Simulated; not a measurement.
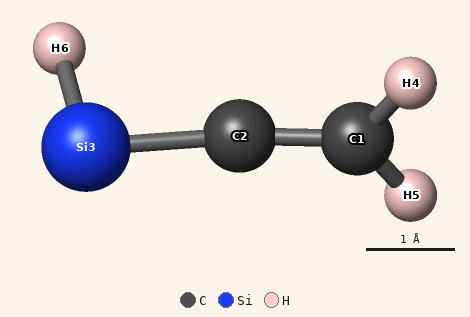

**Figure 1.** The structure as given in the input (ball-and-stick view, seen at a tilt; atoms are numbered from 1 in the order of the input). Bond lengths as drawn: C–C 1.34 Å, C–H 1.11 Å, C–Si 1.75 Å and H–Si 1.57 Å.

Run report: C2H3Si (charge −1), geometry relaxation

System: C2H3Si, charge −1, SMILES C=C=[SiH-].
Method: RKS PBE0-D4/def2-SVPD.

Figures and captions count atoms from 1; the log counts them from 0 in places.

## Input file
```yaml
crystal:
  periodic: [false, false, false]
  atoms:
    - { symbol: C, position_ang: [-0.732722, -0.001993, -0.846962] }
    - { symbol: C, position_ang: [0.013148, 0.145635, 0.254892] }
    - { symbol: Si, position_ang: [0.82182, 0.487605, 1.77399] }
    - { symbol: H, position_ang: [-1.533202, -0.77049, -0.938271] }
    - { symbol: H, position_ang: [-0.595704, 0.61827, -1.761407] }
    - { symbol: H, position_ang: [2.026662, -0.479038, 1.517769] }
total_charge: -1
basis:
  gaussian: { orbitals: def2-SVPD }
hamiltonian:
  xc: pbe0
  dispersion: d4
output:
  forces: true
relax:
  f_tol: 0.003
  max_steps: 120
```

Run as:
```bash
dft run input.yaml --threads 1 --pin off --max-ram 2560MiB --backend cpu --events-out ev --progress --plain --runs-dir out
```

## The program's output
```
The last accepted step is kept in [file] (removed where the run ends without a failure and the disk answers)
Engine: dft, aarch64-unknown-linux-gnu
Functional definition: PBE0
  parameter a = 0.25
  parameter kappa = 0.804
  parameter beta = 0.06672455060314922
  exchange = (1 - a)*pbe_x(kappa = kappa, mu = beta*pi^2/3) + a*exact_x
  correlation = pbe_c(beta = beta)
775 factors; their error is unknown
mean field evaluation 1: about -9987.9082 eV, gradient 1.4e1 eV
mean field evaluation 2: about -9987.7707 eV, gradient 1.6e1 eV
mean field evaluation 4: about -9988.5066 eV, gradient 1.0e0 eV
mean field evaluation 8: about -9988.5652 eV, gradient 2.8e-2 eV
mean field -9988.56522946 eV, -367.0730016900 hartree, gradient 1.3e-5 eV, S^2 0.000000; 0 other end points of the search recorded, 0 dependent functions left out
the calculation of the forces begins
reference -9988.56526051 eV, -367.0730028311 hartree; 15, 15 occupied and 73, 73 virtual orbitals, 775 factors
relax step   1: F+E_penalty+E_count = -9988.67571980 eV  Δ(F+E_penalty+E_count) = +0.000e0 eV  max|allowed force component| = 3.422e-1 eV/Å  Δτ_max = 0.0000 Å  (26 SCF iters, accepted)
these checks for a lower state are left out or cut short: starts, cluster_reference, orbital_swaps, neighbouring_geometries, increment
775 factors; their error is unknown
mean field evaluation 16: about -9988.5140 eV, gradient 1.6e0 eV
mean field -9988.57313817 eV, -367.0732923298 hartree, gradient 1.2e-5 eV, S^2 0.000000; 0 other end points of the search recorded, 0 dependent functions left out
the calculation of the forces begins
reference -9988.57316921 eV, -367.0732934705 hartree; 15, 15 occupied and 73, 73 virtual orbitals, 775 factors
relax step   2: F+E_penalty+E_count = -9988.68390737 eV  Δ(F+E_penalty+E_count) = -8.188e-3 eV  max|allowed force component| = 1.426e-1 eV/Å  Δτ_max = 0.0148 Å  (33 SCF iters, accepted)
these checks for a lower state are left out or cut short: starts, cluster_reference, orbital_swaps, neighbouring_geometries, increment
775 factors; their error is unknown
mean field -9988.54990051 eV, -367.0724383615 hartree, gradient 1.5e-5 eV, S^2 0.000000; 0 other end points of the search recorded, 0 dependent functions left out
the calculation of the forces begins
reference -9988.54993172 eV, -367.0724395083 hartree; 15, 15 occupied and 73, 73 virtual orbitals, 775 factors
relax step   3: F+E_penalty+E_count = -9988.66105205 eV  Δ(F+E_penalty+E_count) = +2.286e-2 eV  max|allowed force component| = 5.762e-1 eV/Å  Δτ_max = 0.0711 Å  (30 SCF iters, rejected (line search))
these checks for a lower state are left out or cut short: starts, cluster_reference, orbital_swaps, neighbouring_geometries, increment
775 factors; their error is unknown
mean field evaluation 32: about -9988.5742 eV, gradient 1.5e-1 eV
mean field -9988.57430210 eV, -367.0733351032 hartree, gradient 1.1e-5 eV, S^2 0.000000; 0 other end points of the search recorded, 0 dependent functions left out
the calculation of the forces begins
reference -9988.57433314 eV, -367.0733362441 hartree; 15, 15 occupied and 73, 73 virtual orbitals, 775 factors
relax step   4: F+E_penalty+E_count = -9988.68523245 eV  Δ(F+E_penalty+E_count) = -1.325e-3 eV  max|allowed force component| = 3.422e-2 eV/Å  Δτ_max = 0.0176 Å  (31 SCF iters, accepted)
these checks for a lower state are left out or cut short: starts, cluster_reference, orbital_swaps, neighbouring_geometries, increment
775 factors; their error is unknown
mean field -9988.57340685 eV, -367.0733022035 hartree, gradient 1.2e-5 eV, S^2 0.000000; 0 other end points of the search recorded, 0 dependent functions left out
the calculation of the forces begins
reference -9988.57343790 eV, -367.0733033445 hartree; 15, 15 occupied and 73, 73 virtual orbitals, 775 factors
relax step   5: F+E_penalty+E_count = -9988.68433498 eV  Δ(F+E_penalty+E_count) = +8.975e-4 eV  max|allowed force component| = 5.768e-2 eV/Å  Δτ_max = 0.0182 Å  (32 SCF iters, rejected (line search))
these checks for a lower state are left out or cut short: starts, cluster_reference, orbital_swaps, neighbouring_geometries, increment
775 factors; their error is unknown
mean field -9988.57446192 eV, -367.0733409767 hartree, gradient 1.1e-5 eV, S^2 0.000000; 0 other end points of the search recorded, 0 dependent functions left out
the calculation of the forces begins
reference -9988.57449296 eV, -367.0733421172 hartree; 15, 15 occupied and 73, 73 virtual orbitals, 775 factors
relax step   6: F+E_penalty+E_count = -9988.68538780 eV  Δ(F+E_penalty+E_count) = -1.554e-4 eV  max|allowed force component| = 1.645e-2 eV/Å  Δτ_max = 0.0072 Å  (32 SCF iters, accepted)
these checks for a lower state are left out or cut short: starts, cluster_reference, orbital_swaps, neighbouring_geometries, increment
775 factors; their error is unknown
mean field -9988.57447171 eV, -367.0733413363 hartree, gradient 4.5e-5 eV, S^2 0.000000; 0 other end points of the search recorded, 0 dependent functions left out
the calculation of the forces begins
reference -9988.57450274 eV, -367.0733424769 hartree; 15, 15 occupied and 73, 73 virtual orbitals, 775 factors
relax step   7: F+E_penalty+E_count = -9988.68539204 eV  Δ(F+E_penalty+E_count) = -4.239e-6 eV  max|allowed force component| = 4.317e-3 eV/Å  Δτ_max = 0.0003 Å  (21 SCF iters, accepted)
these checks for a lower state are left out or cut short: starts, cluster_reference, orbital_swaps, neighbouring_geometries, increment
775 factors; their error is unknown
mean field -9988.57447210 eV, -367.0733413507 hartree, gradient 2.1e-5 eV, S^2 0.000000; 0 other end points of the search recorded, 0 dependent functions left out
the calculation of the forces begins
reference -9988.57450314 eV, -367.0733424913 hartree; 15, 15 occupied and 73, 73 virtual orbitals, 775 factors
relax step   8: F+E_penalty+E_count = -9988.68539373 eV  Δ(F+E_penalty+E_count) = -1.692e-6 eV  max|allowed force component| = 2.868e-3 eV/Å  Δτ_max = 0.0006 Å  (21 SCF iters, accepted)
775 factors; their error is unknown
mean field evaluation 64: about -9988.5155 eV, gradient 1.0e0 eV
```

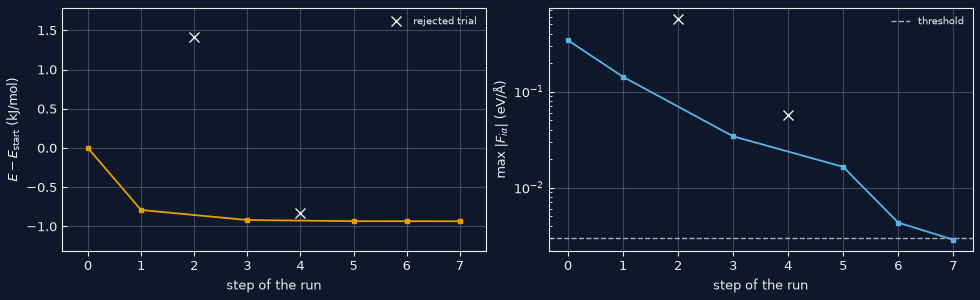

**Figure 2.** Progress of the relaxation, step by step (the first geometry is step 0 here and step 1 in the log).

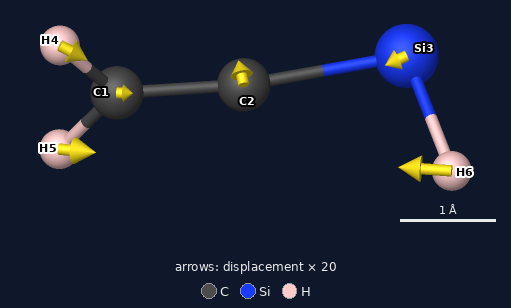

**Figure 3.** The starting structure with the displacements as yellow arrows, magnified 20 times (ball-and-stick view, seen at an oblique angle). The two geometries are laid on each other by the best rigid fit. Over 7 geometry steps the energy falls by 0.93 kJ/mol. Largest force component: 0.34 eV/Å at the start, 0.0029 eV/Å at the end. The line search rejected the trial steps at points 2, 4 (counted from 0) and went back. The atom that moves furthest after the best rigid fit is H6 (0.028 Å). By element the largest moves are H 0.028 Å, C 0.014 Å, Si 0.013 Å. Distances before and after: Si3–H6 1.566 → 1.553 Å, C2–Si3 1.755 → 1.742 Å, C1–C2 1.339 → 1.329 Å, C1–H4 1.113 → 1.104 Å. (Atoms are counted from 1 in the order of the input.)

```
mean field -9988.57447210 eV, -367.0733413507 hartree, gradient 2.1e-5 eV, S^2 0.000000; 1 other end points of the search recorded, 0 dependent functions left out
the calculation of the forces begins
reference -9988.57450314 eV, -367.0733424913 hartree; 15, 15 occupied and 73, 73 virtual orbitals, 775 factors
Total energy: -9988.68542477 eV, -367.0774187862 hartree
Atom 0 at    -0.727492    -0.002922    -0.840282 Å, force     0.000510     0.000270     0.000784 eV/Å
Atom 1 at     0.001441     0.152492     0.259859 Å, force    -0.001927    -0.000623    -0.002868 eV/Å
Atom 2 at     0.818888     0.484955     1.762025 Å, force     0.001809     0.000308     0.002477 eV/Å
Atom 3 at    -1.518103    -0.768574    -0.931543 Å, force     0.000455     0.000149    -0.000080 eV/Å
Atom 4 at    -0.582829     0.611795    -1.746273 Å, force     0.000138    -0.000450     0.000319 eV/Å
Atom 5 at     2.008097    -0.477758     1.496226 Å, force    -0.000984     0.000346    -0.000632 eV/Å
Dipole moment:    -0.218139    -0.104830    -0.428025 e Å
```

## Trajectory as extended XYZ (Å, eV, eV/Å), 8 frames, from step=1 to step=8
```
6
Properties=species:S:1:pos:R:3:forces:R:3 step=1 energy=-9988.67572
C    -0.7327   -0.0020   -0.8470    0.1680   0.0080   0.2107
C     0.0131    0.1456    0.2549   -0.2253   0.0305  -0.1943
Si    0.8218    0.4876    1.7740   -0.0228  -0.1810  -0.3422
H    -1.5332   -0.7705   -0.9383    0.2151   0.1908   0.0477
H    -0.5957    0.6183   -1.7614   -0.0112  -0.1476   0.2525
H     2.0267   -0.4790    1.5178   -0.1238   0.0993   0.0255
6
Properties=species:S:1:pos:R:3:forces:R:3 step=2 energy=-9988.68391
C    -0.7348    0.0031   -0.8400    0.0621  -0.0653  -0.0375
C     0.0069    0.1485    0.2547   -0.0208   0.0531   0.0744
Si    0.8199    0.4840    1.7649   -0.0264  -0.0619  -0.1426
H    -1.5214   -0.7700   -0.9343    0.0418   0.0689   0.0235
H    -0.5870    0.6119   -1.7526   -0.0187  -0.0212   0.0801
H     2.0164   -0.4776    1.5072   -0.0379   0.0265   0.0020
6
Properties=species:S:1:pos:R:3:forces:R:3 step=3 energy=-9988.66105 accepted=F
C    -0.6851   -0.0433   -0.8606   -0.5762   0.2900  -0.1701
C     0.0244    0.1280    0.2425    0.2022   0.0113   0.2567
Si    0.8069    0.4875    1.7546    0.0202  -0.0004   0.0181
H    -1.5398   -0.7423   -0.9155    0.1368  -0.1286  -0.0710
H    -0.6071    0.6354   -1.7299    0.1325  -0.1339  -0.0667
H     2.0006   -0.4653    1.5090    0.0845  -0.0383   0.0330
6
Properties=species:S:1:pos:R:3:forces:R:3 step=4 energy=-9988.68523
C    -0.7270   -0.0034   -0.8398   -0.0068   0.0170   0.0096
C    -0.0028    0.1573    0.2628    0.0107  -0.0296  -0.0342
Si    0.8213    0.4871    1.7614   -0.0027   0.0063   0.0271
H    -1.5151   -0.7718   -0.9325    0.0033   0.0103   0.0023
H    -0.5822    0.6122   -1.7456    0.0007  -0.0121   0.0040
H     2.0058   -0.4814    1.4937   -0.0052   0.0081  -0.0089
6
Properties=species:S:1:pos:R:3:forces:R:3 step=5 energy=-9988.68433 accepted=F
C    -0.7272   -0.0033   -0.8398   -0.0076   0.0071   0.0134
C    -0.0038    0.1533    0.2639    0.0108  -0.0236  -0.0287
Si    0.8134    0.4742    1.7680    0.0066   0.0577   0.0112
H    -1.5257   -0.7608   -0.9298    0.0189  -0.0226  -0.0118
H    -0.5710    0.6035   -1.7491   -0.0200   0.0219   0.0093
H     2.0143   -0.4669    1.4867   -0.0087  -0.0404   0.0066
6
Properties=species:S:1:pos:R:3:forces:R:3 step=6 energy=-9988.68539
C    -0.7275   -0.0030   -0.8405    0.0062   0.0029   0.0113
C     0.0016    0.1524    0.2597   -0.0086  -0.0043  -0.0165
Si    0.8187    0.4849    1.7616    0.0079   0.0012   0.0115
H    -1.5182   -0.7685   -0.9314   -0.0022  -0.0023  -0.0015
H    -0.5830    0.6120   -1.7462    0.0003   0.0006  -0.0035
H     2.0084   -0.4778    1.4968   -0.0036   0.0020  -0.0014
6
Properties=species:S:1:pos:R:3:forces:R:3 step=7 energy=-9988.68539
C    -0.7276   -0.0029   -0.8404    0.0011   0.0006   0.0017
C     0.0014    0.1525    0.2597   -0.0003  -0.0021  -0.0032
Si    0.8189    0.4848    1.7618    0.0013   0.0018   0.0043
H    -1.5182   -0.7685   -0.9316    0.0001   0.0002  -0.0006
H    -0.5829    0.6119   -1.7463   -0.0004  -0.0005  -0.0001
H     2.0085   -0.4777    1.4967   -0.0018   0.0000  -0.0021
6
Properties=species:S:1:pos:R:3:forces:R:3 step=8 energy=-9988.68539
C    -0.7275   -0.0029   -0.8403    0.0005   0.0003   0.0008
C     0.0014    0.1525    0.2599   -0.0019  -0.0006  -0.0029
Si    0.8189    0.4850    1.7620    0.0018   0.0003   0.0025
H    -1.5181   -0.7686   -0.9315    0.0005   0.0001  -0.0001
H    -0.5828    0.6118   -1.7463    0.0001  -0.0004   0.0003
H     2.0081   -0.4778    1.4962   -0.0010   0.0003  -0.0006
```

## Summary

```tsv
quantity	value
outcome	converged
total energy	−9988.6854 eV
mean-field energy	−9988.5745 eV
largest force (length of the vector) at the end	0.004 eV/Å
hardware	1 thread of Arm Neoverse V1, 24 GiB of memory available, shared host
wall time	19 s
peak memory	0.14 GiB
```
